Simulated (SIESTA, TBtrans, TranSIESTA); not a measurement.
# Transport through 11 atomic layers of GaAs(001), As-terminated, between Pt(100) leads (relaxed at zero bias, lead layers held), part 2 of 4

Which level of theory is enough for the transmission of 11 atomic layers of GaAs(001), As-terminated, between Pt(100) leads (relaxed at zero bias, lead layers held)? The current runs along the third cell vector; the first and last atoms are layers of the leads.

SIESTA 5.4.2, TranSIESTA 5.4.2 and TBtrans 5.4.2; PBE, numerical atomic orbitals (DZP), PseudoDojo norm-conserving files converted to PSML; other levels are named step by step (the session's first sound run).

So far. Step 2 (Relaxation with the leads held): The path lists 6 of the run's 7 geometries; the energy of the last one is missing from the table. From the first geometry to the last the energy changes by -0.363 eV. Step 3 (One principal layer of the lead): SIESTA lists orbital radii in bohr. The longest on the lead's atoms, 6.39 bohr, is 3.38 Å, so two such orbitals overlap up to 6.77 Å; the nearest atoms of layers two apart are 10.12 Å apart.

## (4) Self-consistent junction, 0 V

This step: PBE, numerical atomic orbitals (DZP), PseudoDojo norm-conserving files converted to PSML; open system by non-equilibrium Green functions (TranSIESTA 5.4.2).

System of this step: 11 atomic layers of GaAs(001), As-terminated, between Pt(100) leads as built, then relaxed. The cell holds 37 atoms: 26 Pt, 6 As and 5 Ga. Its edges and angles: a = 3.970 Å, b = 3.970 Å, c = 41.951 Å, α = 90.0°, β = 90.0°, γ = 90.0°. Regions: left electrode layer, 8 atoms (8 Pt); scattering region, 21 atoms (10 Pt, 6 As and 5 Ga); right electrode layer, 8 atoms (8 Pt). The structure's axis is c.

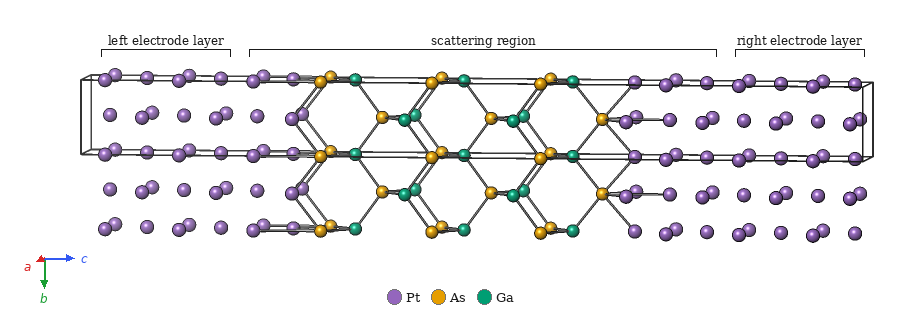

The cell of this step (platinum purple, arsenic orange, gallium teal). 1×2×1 cells are drawn. Some periodic images of atoms are drawn too.

The scattering region is made self-consistent with the leads attached; the density comes from a contour in the complex plane, and the charge is free to flow in or out.

DEV.fdf reads:

```
SystemLabel DEV
NumberOfAtoms 37
NumberOfSpecies 3
%block ChemicalSpeciesLabel
  1 78 Pt
  2 33 As
  3 31 Ga
%endblock ChemicalSpeciesLabel
LatticeConstant 1.0 Ang
%block LatticeVectors
  3.970000 0.000000 0.000000
  0.000000 3.970000 0.000000
  0.000000 0.000000 41.950646
%endblock LatticeVectors
AtomicCoordinatesFormat Ang
%block AtomicCoordinatesAndAtomicSpecies
  0.000000 0.000000 0.992500 1
  1.985000 1.985000 0.992500 1
  1.985000 0.000000 2.977500 1
  0.000000 1.985000 2.977500 1
  0.000000 0.000000 4.962500 1
  1.985000 1.985000 4.962500 1
  1.985000 0.000000 6.947500 1
  0.000000 1.985000 6.947500 1
  -0.000000 -0.000000 8.948278 1
  1.985000 1.985000 8.887004 1
  1.985000 -0.000000 10.824431 1
  -0.000000 1.985000 11.021193 1
  0.000000 0.000000 12.560031 2
  1.985000 0.000000 14.147209 3
  1.985000 1.985000 15.603367 2
  0.000000 1.985000 17.070634 3
  -0.000000 -0.000000 18.523638 2
  1.985000 -0.000000 19.983209 3
  1.985000 1.985000 21.442776 2
  0.000000 1.985000 22.895649 3
  0.000000 0.000000 24.362992 2
  1.985000 -0.000000 25.819160 3
  1.985000 1.985000 27.406868 2
  1.985000 0.000000 29.146365 1
  -0.000000 1.985000 28.946256 1
  -0.000000 -0.000000 31.086350 1
  1.985000 1.985000 31.024187 1
  1.985000 -0.000000 33.015899 1
  0.000000 1.985000 33.044371 1
  0.000000 0.000000 35.003146 1
  1.985000 1.985000 35.003146 1
  1.985000 0.000000 36.988146 1
  0.000000 1.985000 36.988146 1
  0.000000 0.000000 38.973146 1
  1.985000 1.985000 38.973146 1
  1.985000 0.000000 40.958146 1
  0.000000 1.985000 40.958146 1
%endblock AtomicCoordinatesAndAtomicSpecies
XC.Functional GGA
XC.Authors PBE
PAO.BasisSize DZP
PAO.EnergyShift 0.01 Ry
PAO.SplitNorm 0.15
Mesh.Cutoff 300 Ry
ElectronicTemperature 300 K
Spin non-polarized
MaxSCFIterations 200
SCF.MustConverge true
SCF.DM.Tolerance 0.002
SCF.H.Tolerance 0.03 eV
TS.SCF.DM.Tolerance 0.0001
TS.SCF.H.Tolerance 2.205e-04 Ry
SCF.Mixer.Method Pulay
SCF.Mixer.Weight 0.05
SCF.Mixer.History 10
WriteMullikenPop 1
%block kgrid.MonkhorstPack
  8 0 0 0.0
  0 8 0 0.0
  0 0 2 0.0
%endblock kgrid.MonkhorstPack
%block TS.Elecs
  Left
  Right
%endblock TS.Elecs
%block TS.Elec.Left
  HS ELEC.TSHS
  DM-init bulk
  chemical-potential Left
  semi-inf-direction -A3
  electrode-position 1
  bulk true
  Eta 0.0001 eV
  Out-of-core false
  tbt.Out-of-core false
%endblock TS.Elec.Left
%block TS.Elec.Right
  HS ELEC.TSHS
  DM-init bulk
  chemical-potential Right
  semi-inf-direction +A3
  electrode-position end -1
  bulk true
  Eta 0.0001 eV
  Out-of-core false
  tbt.Out-of-core false
%endblock TS.Elec.Right
%block TS.ChemPots
  Left
  Right
%endblock TS.ChemPots
%block TS.ChemPot.Left
  mu V/2
  contour.eq
    begin
      C-Left
      T-Left
    end
%endblock TS.ChemPot.Left
%block TS.Contour.C-Left
  part circle
  from -120.0 eV + V/2 to -10 kT + V/2
  points 40
  method g-legendre
%endblock TS.Contour.C-Left
%block TS.Contour.T-Left
  part tail
  from prev to inf
  points 10
  method g-fermi
%endblock TS.Contour.T-Left
%block TS.ChemPot.Right
  mu -V/2
  contour.eq
    begin
      C-Right
      T-Right
    end
%endblock TS.ChemPot.Right
%block TS.Contour.C-Right
  part circle
  from -120.0 eV - V/2 to -10 kT - V/2
  points 40
  method g-legendre
%endblock TS.Contour.C-Right
%block TS.Contour.T-Right
  part tail
  from prev to inf
  points 10
  method g-fermi
%endblock TS.Contour.T-Right
TS.Elecs.Neglect.Principal true
TS.Contours.Eq.Pole 2.5 eV
%block TS.Contours.nEq
  neq
%endblock TS.Contours.nEq
%block TS.Contour.nEq.neq
  part line
  from -|V|/2 - 5 kT to |V|/2 + 5 kT
  delta 0.02 eV
  method mid-rule
%endblock TS.Contour.nEq.neq
Diag.ParallelOverK true
SaveElectrostaticPotential true
DM.UseSaveDM true
SolutionMethod transiesta
TS.Voltage 0 eV
TS.SCF.dQ.Converge false
TS.Contours.nEq.Eta 0.005 eV
```

On the command line:

```sh
$ OMP_NUM_THREADS=1 mpirun -n 4 siesta DEV.fdf > dzp.scf0.out
```

What it wrote:

```text
[set-up: chosen lines alone; mixer, timer, moment and ruler lines and repeats of a warning are left out throughout]
                           *  WELCOME TO SIESTA  *
reinit: Reading from file DEV.fdf
reinit: System Label: DEV
Semicore shell(s) with  8 electrons included in the valence for Pt
Semicore shell(s) with 10 electrons included in the valence for As
Semicore shell(s) with 10 electrons included in the valence for Ga
# WARNING: This information might be incomplete!
siesta: System type = bulk
initatomlists: Number of atoms, orbitals, and projectors:     37   692  1030
redata: Spin configuration                          = none
redata: Mesh Cutoff                                 =   300.0000 Ry
redata: Max. number of SCF Iter                     =      200
Total number of electrons:   623.000000
siesta: k-grid: Number of k-points = 77
Electrode: Left has very few k-points in the semi-infinite direction, at least 20 is recommended.
ts: Voltage                                         =    0.0000 Volts
ts: Electronic temperature                          =  300.000000 K
ts: Solution method                                 =    BTD
ts:           >> Electrodes <<
ts: >> Left
ts:   Semi-infinite direction for electrode         = negative wrt. E3
ts:   Chemical shift                                =    0.000000 eV
ts:   Electronic temperature                        =  300.000000 K
ts:   Bulk H, S in electrode region                 =    T
ts: >> Right
ts:   Semi-infinite direction for electrode         = positive wrt. E3
ts:   Chemical shift                                =    0.000000 eV
ts:   Electronic temperature                        =  300.000000 K
ts:   Bulk H, S in electrode region                 =    T
ts:            >> Residual contour <<
ts:    Number of poles                              =   16
ts:          >> Equilibrium contour <<
 Left principal cell is perfect!
 Right principal cell is perfect!
Attempting to read DM, EDM from TSDE file... Failed...
Attempting to read DM from file... Failed...
transiesta: Initialization run using siesta
InitMesh: MESH = 48 x 48 x 450 = 1036800
InitMesh: Mesh cutoff (required, used) =   300.000   318.017 Ry
[...]
iscf     Eharris(eV)        E_KS(eV)     FreeEng(eV)     dDmax    Ef(eV) dHmax(eV)
   scf:    1  -105696.330391  -115287.048623  -115287.131455  0.996952  0.082295915.146193
   scf:    2   707119.895557   133959.490178   133959.376273 43.058911 20.668586**********
   scf:    3  -165825.394165  -116685.733750  -116685.806029 43.143051  0.013976749.400478
   scf:    4  -116265.038316  -118559.677415  -118559.743663  0.630695  0.334395430.547953
   scf:    5  -119573.389473  -119857.306648  -119857.395047  0.384790  0.246206162.671149
   scf:    6  -119071.770655  -119837.870890  -119837.961620  0.364056 -0.463409147.014271
   scf:    7  -120100.196178  -119998.236793  -119998.335098  0.118672 -0.413457 70.008772
   scf:    8  -119052.747351  -119783.677005  -119783.772205  0.330321 -0.377640195.756817
   scf:    9  -119911.057351  -120042.852662  -120042.953616  0.222964 -0.915058 37.693036
   scf:   10  -120063.502822  -120055.446041  -120055.549389  0.106809 -1.302386 30.735911
   scf:   11  -119893.427371  -120026.079710  -120026.184358  0.241502 -2.241344 84.012811
   scf:   12  -119814.621205  -120021.667597  -120021.779887  0.157654 -2.271605 78.902003
   scf:   13  -120028.128521  -120071.304415  -120071.415272  0.146136 -2.583178 27.724147
   scf:   14  -120066.711512  -120075.359810  -120075.470517  0.038709 -2.630118 12.840496
   scf:   15  -120076.410576  -120076.870982  -120076.984076  0.030201 -2.696318  2.162085
   scf:   16  -120075.416666  -120076.506225  -120076.618843  0.012150 -2.734434  7.815187
   scf:   17  -120076.802931  -120076.961119  -120077.074527  0.010274 -2.742623  1.474025
   scf:   18  -120076.976014  -120076.975345  -120077.088732  0.001800 -2.747762  0.410676
   scf:   19  -120076.977453  -120076.977378  -120077.090879  0.002381 -2.745952  0.646568
   scf:   20  -120076.975546  -120076.980766  -120077.094558  0.005579 -2.744384  0.681787
   scf:   21  -120076.982227  -120076.983696  -120077.097724  0.002520 -2.752303  0.416305
   scf:   22  -120076.985340  -120076.984594  -120077.098804  0.002696 -2.754215  0.416740
   scf:   23  -120076.985870  -120076.986896  -120077.101208  0.003922 -2.744774  0.297771
   scf:   24  -120076.987135  -120076.987345  -120077.101759  0.001352 -2.745725  0.058324
[... further lines left out ...]
ts-q:   333.715   142.615     1.323   142.615     1.362  0.160E-01
ts-scf:   19  -139705.879514  -139705.684053  -139705.684053  0.003741 -2.746694  0.128245
ts-q:   333.705   142.615     1.320   142.615     1.362  0.215E-02
ts-scf:   20  -139705.585776  -139705.635883  -139705.635883  0.004462 -2.746694  0.151770
ts-q:   333.706   142.615     1.319   142.615     1.366  0.570E-02
ts-scf:   21  -139705.812349  -139705.724221  -139705.724221  0.000710 -2.746694  0.084110
ts-q:   333.703   142.615     1.323   142.615     1.365  0.552E-02
ts-scf:   22  -139706.347637  -139706.036167  -139706.036167  0.002610 -2.746694  0.124689
ts-q:   333.704   142.615     1.323   142.615     1.367  0.891E-02
ts-scf:   23  -139706.238691  -139706.137393  -139706.137393  0.000642 -2.746694  0.010405
ts-q:   333.704   142.615     1.323   142.615     1.367  0.883E-02
ts-scf:   24  -139706.217831  -139706.177617  -139706.177617  0.000323 -2.746694  0.010078
ts-q:   333.703   142.615     1.323   142.615     1.368  0.893E-02
ts-scf:   25  -139706.233832  -139706.205721  -139706.205721  0.000224 -2.746694  0.007009
ts-q:   333.703   142.615     1.323   142.615     1.367  0.888E-02
ts-scf:   26  -139706.222922  -139706.214324  -139706.214324  0.000400 -2.746694  0.007565
ts-q:   333.703   142.615     1.323   142.615     1.368  0.905E-02
ts-scf:   27  -139706.222715  -139706.218511  -139706.218511  0.000274 -2.746694  0.005466
ts-q:   333.704   142.615     1.323   142.615     1.368  0.906E-02
ts-scf:   28  -139706.193570  -139706.206041  -139706.206041  0.000211 -2.746694  0.006684
ts-q:   333.703   142.615     1.323   142.615     1.368  0.876E-02
ts-scf:   29  -139706.140490  -139706.173281  -139706.173281  0.000338 -2.746694  0.003439
ts-q:   333.704   142.615     1.323   142.615     1.367  0.879E-02
ts-scf:   30  -139706.167388  -139706.170333  -139706.170333  0.000028 -2.746694  0.001704
SCF Convergence by DM+H criterion
max |DM_out - DM_in|         :     0.0000281072
max |H_out - H_in|      (eV) :     0.0017044059
     Q(TS) - Q(dev)          :     0.0087868551
SCF cycle converged after 30 iterations
[...]
siesta: E_KS(eV) =          -120075.8967
[...]
Max    2.745427    constrained
[...]
Max    2.745427    constrained
[...]
transiesta: Charge distribution, target =    623.00000
Total charge                  [Q]  :    623.00879
Device                        [D]  :    333.70356
Left                          [E1] :   142.61487
Left                 / device [C1] :     1.32290
Right                         [E2] :   142.61487
Right                / device [C2] :     1.36745
Other                         [O]  :      1.38513
Excess charge                [dQ]  :  8.78686E-03
[...]
siesta: Final energy (eV):
siesta:  Band Struct. =  -19100.012487
siesta:       Kinetic =   47343.876613
siesta:       Hartree =  170069.956139
siesta:         Edftu =       0.000000
siesta:       Eso     =       0.000000
siesta:    Ext. field =       0.000000
siesta:         Exch. =  -22169.391426
siesta:         Corr. =   -1368.082770
siesta:     Bulk bias =       0.000000
siesta:   Exch.-corr. =  -23537.474196
siesta:  Ion-electron = -390075.797163
siesta:       Ion-ion =   76123.541871
siesta:       Ekinion =       0.000000
siesta: D3 dispersion =       0.000000
siesta:         Total = -120075.896737
ts:         E-dN  =       0.000000
ts:     Band Stru =   -9568.128703
ts:       Kinetic =   31160.606210
ts:      Ion-elec = -393522.800356
ts:         Total = -139706.170333
siesta:         Fermi =      -2.746694
[...]
WARNING: BASIS_ENTHALPY and BASIS_HARRIS_ENTHALPY files are deprecated. They will be removed in future releases.
[...]
Job completed
Job completed
```

The job ended after 55 min (4 MPI ranks of Arm Neoverse V1, shared host; peak memory 1.7 GiB).

Numbers from this step:

```yaml
orbitals: 692
excess_charge_of_the_open_region: 0.00879 e
```

The open region is not held to a fixed charge; it ends 0.0088 electron over neutrality, which is small.

## (5) Transmission at zero bias

This step: PBE, numerical atomic orbitals (DZP), PseudoDojo norm-conserving files converted to PSML; open system by non-equilibrium Green functions (TBtrans 5.4.2).

T(E) comes from the Green function of the saved Hamiltonian with both leads attached, energy by energy.

TBT.fdf reads:

```
TS.Voltage 0 eV
%block TBT.k
  14 0 0 0.0
  0 14 0 0.0
  0 0 1 0.0
%endblock TBT.k
%block TBT.Contour.line
  from -0.62 eV to 0.62 eV
  delta 0.04 eV
  method mid-rule
%endblock TBT.Contour.line
TBT.T.Bulk true
TBT.DOS.Gf true
TBT.T.Eig 0
TBT.Elecs.Eta 0.0001 eV
%include DEV.fdf
```

On the command line:

```sh
$ OMP_NUM_THREADS=1 mpirun -n 4 tbtrans TBT.fdf > dzp.tbt0.out
```

What it wrote:

```text
[set-up: chosen lines alone; mixer, timer, moment and ruler lines and repeats of a warning are left out throughout]
                           *  WELCOME TO TBtrans  *
reinit: Reading from file TBT.fdf
reinit: System Label: DEV
tbt: Number of transport k-points = 100
tbt: Electronic temperature (reference)             =  300.0000 K
tbt: No applied bias
tbt:           >> Electrodes <<
tbt: >> Left
tbt:   Chemical shift                               =    0.000000 eV
tbt:   Electronic temperature                       =  300.000000 K
tbt:   Electrode self-energy imaginary Eta          =  0.1000E-03 eV
tbt: >> Right
tbt:   Chemical shift                               =    0.000000 eV
tbt:   Electronic temperature                       =  300.000000 K
tbt:   Electrode self-energy imaginary Eta          =  0.1000E-03 eV
ts:              >> TBtrans contour <<
 Left principal cell is perfect!
 Right principal cell is perfect!
Region (21): [A]-device
  [ 9 -- 29 ]
  [ 1 -- 8 ]
  [ 9 -- 14 ]
  [ 30 -- 37 ]
  [ 23 -- 29 ]
Region (4): [TRI] device region
tbt: [memory] sum of electrode and sparse: 15.511 MB
tbt: Estimated file size of DEV.TBT.nc: 8.229 MB
[...]
Currents (ensure entire Fermi function window):
Left -> Right, V [V] / I [A]:  0.00000     V /  0.00000     A
Left -> Right, V [V] / P [W]:  0.00000     V /  0.00000     W
```

Wall time 5.1 min (4 MPI ranks); peak memory 0.24 GiB.

This step gave:

| Item | Value |
| --- | --- |
| transmission at the Fermi level | 0.07363 |
| open channels of the lead | 4.118 |
| conductance | 0.06334 G₀ |
| conductance per area | 3.11e13 S/m² |

One spin. The transmission by energy, zero at the Fermi level:

| energy (eV) | transmission |
| --- | --- |
| -0.600 | 0.0362 |
| -0.480 | 0.0374 |
| -0.320 | 0.0463 |
| -0.240 | 0.0743 |
| -0.200 | 0.0538 |
| -0.080 | 0.0562 |
| 0.000 | 0.0736 |
| 0.080 | 0.0647 |
| 0.160 | 0.0899 |
| 0.200 | 0.0733 |
| 0.320 | 0.0847 |
| 0.480 | 0.0681 |
| 0.600 | 0.0935 |

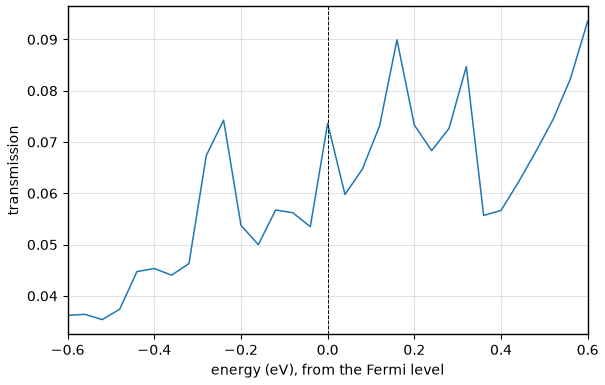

Transmission, plotted against energy.

At the mean Fermi level; k in fractions of b1, b2. Transmission by k, the first 40 of 100 rows:

| k1 | k2 | weight | t |
| --- | --- | --- | --- |
| -0.4286 | 0 | 0.0102 | 0.1448 |
| -0.3571 | 0 | 0.0102 | 0.1149 |
| -0.2857 | 0 | 0.0102 | 0.1852 |
| -0.2143 | 0 | 0.0102 | 0.08671 |
| -0.1429 | 0 | 0.0102 | 0.1194 |
| -0.07143 | 0 | 0.0102 | 0.4694 |
| 0 | 0 | 0.005102 | 0.5994 |
| 0.5 | 0 | 0.005102 | 0.2159 |
| -0.4286 | 0.07143 | 0.0102 | 0.1199 |
| -0.3571 | 0.07143 | 0.0102 | 0.06165 |
| -0.2857 | 0.07143 | 0.0102 | 0.1045 |
| -0.2143 | 0.07143 | 0.0102 | 0.1239 |
| -0.1429 | 0.07143 | 0.0102 | 0.6235 |
| -0.07143 | 0.07143 | 0.0102 | 0.06642 |
| 0 | 0.07143 | 0.0102 | 0.4578 |
| 0.07143 | 0.07143 | 0.0102 | 0.06642 |
| 0.1429 | 0.07143 | 0.0102 | 0.6235 |
| 0.2143 | 0.07143 | 0.0102 | 0.1239 |
| 0.2857 | 0.07143 | 0.0102 | 0.1045 |
| 0.3571 | 0.07143 | 0.0102 | 0.06165 |
| 0.4286 | 0.07143 | 0.0102 | 0.1199 |
| 0.5 | 0.07143 | 0.0102 | 0.2173 |
| -0.4286 | 0.1429 | 0.0102 | 0.008651 |
| -0.3571 | 0.1429 | 0.0102 | 0.00384 |
| -0.2857 | 0.1429 | 0.0102 | 0.006873 |
| -0.2143 | 0.1429 | 0.0102 | 0.01809 |
| -0.1429 | 0.1429 | 0.0102 | 0.03723 |
| -0.07143 | 0.1429 | 0.0102 | 0.3638 |
| 0 | 0.1429 | 0.0102 | 0.1182 |
| 0.07143 | 0.1429 | 0.0102 | 0.3638 |
| 0.1429 | 0.1429 | 0.0102 | 0.03723 |
| 0.2143 | 0.1429 | 0.0102 | 0.01809 |
| 0.2857 | 0.1429 | 0.0102 | 0.006873 |
| 0.3571 | 0.1429 | 0.0102 | 0.00384 |
| 0.4286 | 0.1429 | 0.0102 | 0.008651 |
| 0.5 | 0.1429 | 0.0102 | 0.01524 |
| -0.4286 | 0.2143 | 0.0102 | 5.96e-4 |
| -0.3571 | 0.2143 | 0.0102 | 4.95e-4 |
| -0.2857 | 0.2143 | 0.0102 | 0.002295 |
| -0.2143 | 0.2143 | 0.0102 | 0.003793 |

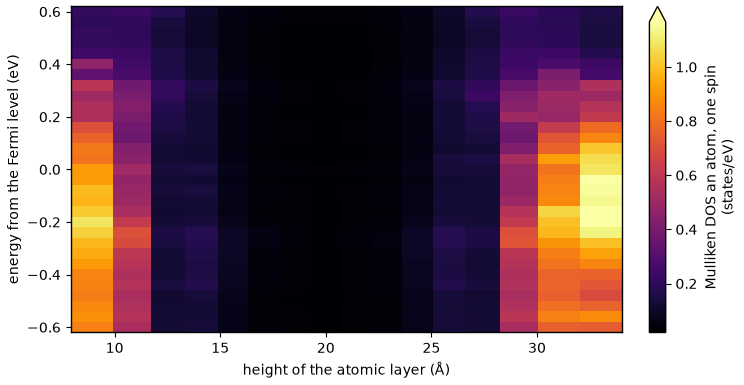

Mulliken DOS an atom, one spin over height of the atomic layer and energy from the Fermi level.

One spin. The open channels of the lead by energy, zero at the Fermi level:

| energy (eV) | open channels of the lead |
| --- | --- |
| -0.600 | 4.26 |
| -0.520 | 4.26 |
| -0.400 | 4.26 |
| -0.320 | 4.53 |
| -0.240 | 4.79 |
| -0.120 | 4.89 |
| -0.040 | 4.44 |
| 0.000 | 4.12 |
| 0.040 | 3.74 |
| 0.120 | 3.07 |
| 0.240 | 2.45 |
| 0.320 | 2.37 |
| 0.400 | 1.86 |
| 0.520 | 1.58 |
| 0.600 | 1.62 |

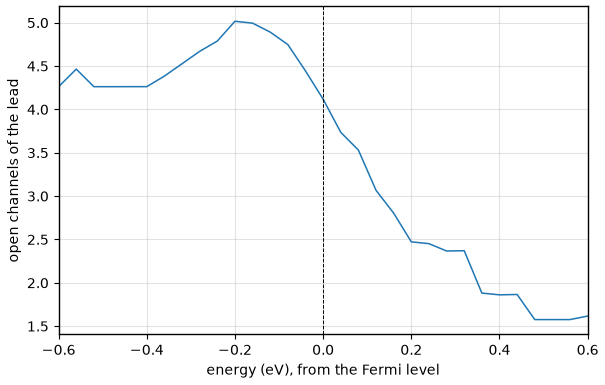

Open channels of the lead, plotted against energy.

One spin; device region. Density of states, device against energy, zero at the Fermi level; read off at these points:

| energy (eV) | density of states, device (states/eV) |
| --- | --- |
| -0.600 | 7.65 |
| -0.560 | 8.34 |
| -0.520 | 7.85 |
| -0.440 | 7.92 |
| -0.400 | 7.88 |
| -0.320 | 8.74 |
| -0.240 | 10.1 |
| -0.200 | 10.2 |
| -0.160 | 9.84 |
| -0.120 | 8.77 |
| -0.040 | 8.53 |
| 0.000 | 8.49 |
| 0.040 | 8.35 |
| 0.120 | 6.95 |
| 0.160 | 6.59 |
| 0.240 | 5.89 |
| 0.320 | 5.74 |
| 0.400 | 3.72 |
| 0.440 | 3.03 |
| 0.520 | 2.6 |
| 0.600 | 2.92 |

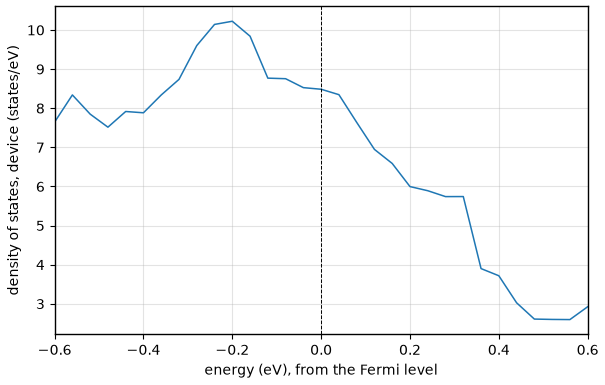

Density of states, device against energy.

The conductance is 0.0633 G0. That is a thermal mean; T at the Fermi level itself gives 0.0736 G0, and T(E) is not smooth near it. By hand: With G0 = 2e²/h = 77.48 µS, G = 0.0633 × 77.48 µS = 4.91 µS, a resistance of 204 kΩ a cell. Per area that is a resistance of 0.0321 Ω µm².

## (6) The junction at zero bias, case periodic cell

This step: PBE, numerical atomic orbitals (DZP), PseudoDojo norm-conserving files converted to PSML; periodic run of the junction (SIESTA 5.4.2).

Changed here: periodic cell. A periodic run needs no contour and no self-energies in its cycle; at zero bias it agrees with the open one where the leads screen well.

Changes to DEV.fdf since step 4:

```diff
@@ -64,6 +64,4 @@
 SCF.MustConverge true
-SCF.DM.Tolerance 0.002
-SCF.H.Tolerance 0.03 eV
-TS.SCF.DM.Tolerance 0.0001
-TS.SCF.H.Tolerance 2.205e-04 Ry
+SCF.DM.Tolerance 0.0001
+SCF.H.Tolerance 0.001 eV
 SCF.Mixer.Method Pulay
@@ -161,5 +159,3 @@
 DM.UseSaveDM true
-SolutionMethod transiesta
-TS.Voltage 0 eV
-TS.SCF.dQ.Converge false
-TS.Contours.nEq.Eta 0.005 eV
+SolutionMethod diagon
+TS.HS.Save true
```

On the command line:

```sh
$ OMP_NUM_THREADS=1 mpirun -n 4 siesta DEV.fdf > periodic.scf0.out
```

What it wrote:

```text
[...]
initatomlists: Number of atoms, orbitals, and projectors:     37   692  1030
siesta: k-grid: Number of k-points = 77
Attempting to read DM from file... Failed...
InitMesh: MESH = 48 x 48 x 450 = 1036800
[...]
iscf     Eharris(eV)        E_KS(eV)     FreeEng(eV)     dDmax    Ef(eV) dHmax(eV)
[...]
scf:   37  -120076.987343  -120076.987345  -120077.102035  0.000009 -2.629183  0.001341
   scf:   38  -120076.987344  -120076.987345  -120077.102035  0.000008 -2.629174  0.001259
   scf:   39  -120076.987342  -120076.987343  -120077.102035  0.000010 -2.629180  0.001371
   scf:   40  -120076.987334  -120076.987339  -120077.102035  0.000023 -2.629196  0.000632
[...]
SCF Convergence by DM+H criterion
max |DM_out - DM_in|         :     0.0000227828
max |H_out - H_in|      (eV) :     0.0006322305
SCF cycle converged after 40 iterations
siesta:         Total = -120076.987339
siesta:         Fermi =      -2.629196
Job completed
```

Run time: 18 min. Hardware: 4 MPI ranks; peak memory 1.7 GiB.

Counted from each run's Fermi level, the end layer's on-site energies lie 0.0042 eV from those of the bulk electrode, a small step on average.

(Continued in part 3 of 4.)

[Logs are printed without paths, hosts, clocks, repeated set-up lines and the standing remarks that a program may print on its own settings, such as how far it seeks lower states.]

[Hosts, paths, dates, database ids (printed as entryN), source tags and the programs' standing remarks are cut or masked in the printed files.]

[The hand estimate by Mott's formula is printed only where it lies within 25 % of the full integral.]
